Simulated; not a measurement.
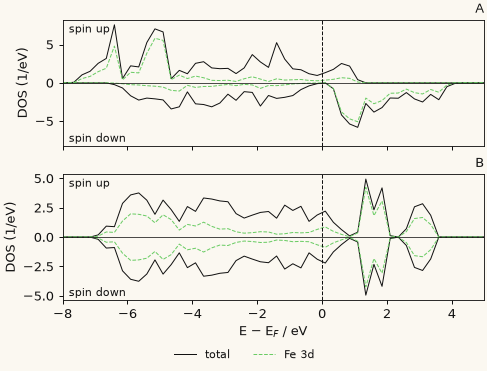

Spin-resolved densities of states of FeO2, space group P4_2/mnm, 6 atoms in the cell, a structure borrowed from another compound, in two magnetic states on the same cell (spin down negative; each from its own Fermi level). Computed with an electronic-structure code: DFT with r2SCAN, PAW plane waves, spin-polarised, 4×4×6 k mesh.

Which panel is which state: ferromagnetic and antiferromagnetic?

Answer. A is ferromagnetic (net moment 8.0 μB, local moments 8.1 μB in all, half-metal); B is antiferromagnetic (net moment 0.0 μB, local moments 7.6 μB in all, metal). Unequal spin channels mark a net moment; equal ones mean that moments cancel or are absent.

Which of these states is lowest in energy?

Answer. The ferromagnetic one; the antiferromagnetic state lies 25 meV an atom higher. Other orders weren't compared here.

The structure was built from a prototype or by substitution, so it need not be a known phase.

Cost: of two timed runs behind this (inputs of 6 atoms), the shorter needed 1.9 min of wall time and the longer 2.6 min, on one thread (processor not recorded). The program was a development build.
